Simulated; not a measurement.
```cif
data_structure
_symmetry_space_group_name_H-M 'P 1'
_symmetry_Int_Tables_number 1
_cell_length_a 4.8831
_cell_length_b 4.8831
_cell_length_c 4.8831
_cell_angle_alpha 90.000
_cell_angle_beta 90.000
_cell_angle_gamma 90.000
_cell_volume 116.44
loop_
_atom_site_label
_atom_site_type_symbol
_atom_site_fract_x
_atom_site_fract_y
_atom_site_fract_z
_atom_site_occupancy
Zn1 Zn 0.00000 0.00000 0.00000 1
Hf1 Hf 0.50000 0.50000 0.50000 1
S1 S 0.50000 0.50000 0.00000 1
S2 S 0.50000 0.00000 0.50000 1
S3 S 0.00000 0.50000 0.50000 1
```

Space group Pm-3m; started from the cubic perovskite prototype, which need not be the ambient phase.

The calculation used an electronic-structure code, DFT, PBEsol, plane waves, PAW.

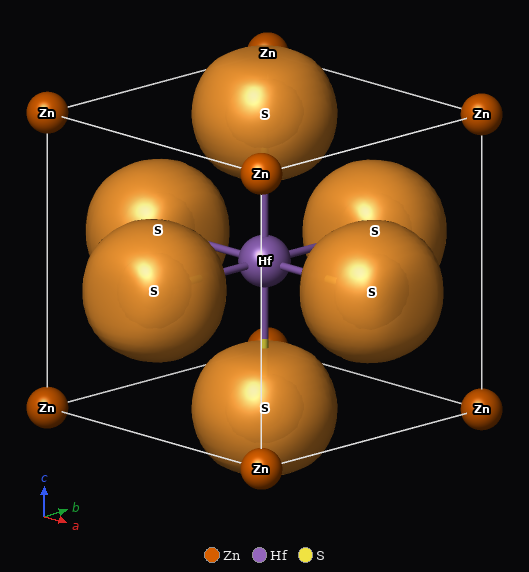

HfZnS$_{3}$. Isosurface of the electron localisation function at 0.75 (orange), seen at an oblique angle. Only the valence region is drawn (cores and ρ < 0.01 e/Å³ removed). Sticks mark near contacts.

Describe the localisation domains.

At this value the surface marks out three regions wrapped around S (the valence shell of each), counted in one cell of 5 atoms. Regions shared between cells count once.

Values along some short contacts:
Hf–S (2.44 Å): the ELF peaks at about 0.85 in the valence shell of S, 0.8 Å from its nucleus, and is about 0.35 at the midpoint. Zn–S (3.45 Å): the ELF is about 0.15 at the midpoint; no shared electron pair shows on this line.

Timing: the PBEsol relaxation behind this (5 atoms in its input) took 9.9 s (wall time) on 2 threads of AMD EPYC 7R13 (Zen 3), with a peak memory of 0.69 GiB. The command was `dft run input.yaml --threads 2 --pin off --max-ram 20275MiB --backend cpu --events-out ev --progress --plain --runs-dir out`. The host was shared, and the program was a development build.
